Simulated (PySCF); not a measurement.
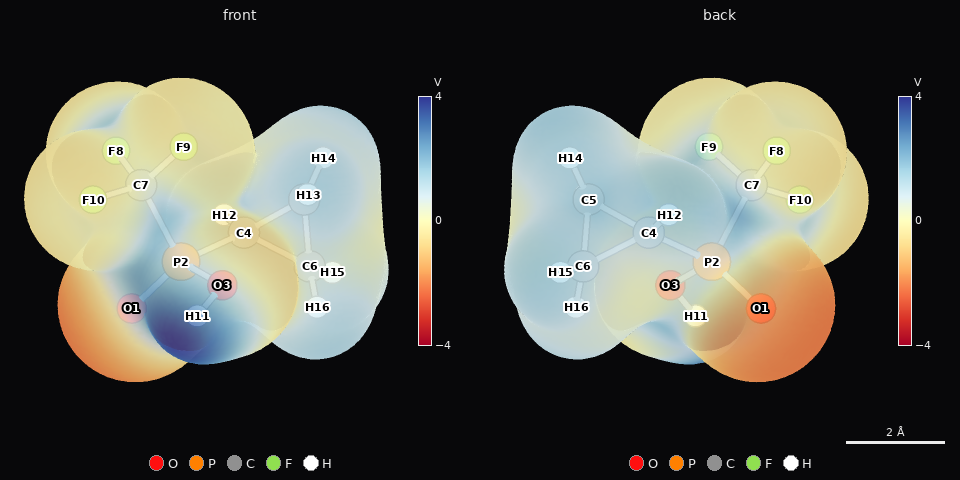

The picture shows: C4H6F3O2P. The electrostatic potential painted on the density surface at 0.004 e/bohr³, seen from the front and from behind; the colour scale runs from red (negative) to blue (positive).

Geometry: PBE0-D3(BJ)/def2-SVP.

Theory: PySCF 2.14.0, PBE0/pcSseg-1, SCF density, gas phase, non-relativistic.

```xyz
16

O    -1.3678   -2.1120   -0.2849
P    -0.8506   -0.7462   -0.0357
O    -1.0512   -0.1631    1.4675
C     0.8646   -0.3878   -0.3464
C     1.5138    0.8535    0.2138
C     1.8696   -0.4791    0.7744
C    -1.7768    0.5316   -1.0544
F    -1.4851    0.3849   -2.3490
F    -1.4505    1.7782   -0.7021
F    -3.0920    0.3924   -0.9019
H    -1.8260   -0.5607    1.8877
H     1.1747   -0.7279   -1.3395
H     0.8949    1.5160    0.8233
H     2.2297    1.3634   -0.4353
H     2.8382   -0.9186    0.5254
H     1.4933   -0.7282    1.7694
```

Question: Describe the electrostatic potential map.

Answer: The most negative region (about −2.1 V) lies over O1, the most positive (about +3.8 V) over H11. O1 is a likely acceptor of a hydrogen bond.

Question: How polar is the molecule by this calculation?

Answer: Its dipole moment is 3.34 D.

Cost: the PBE0/pcSseg-1 NMR shielding run behind this (16 atoms in its input) took 45 s of wall time on one thread of Arm Neoverse V1, with a peak memory of 0.95 GiB. The host was shared with other jobs.
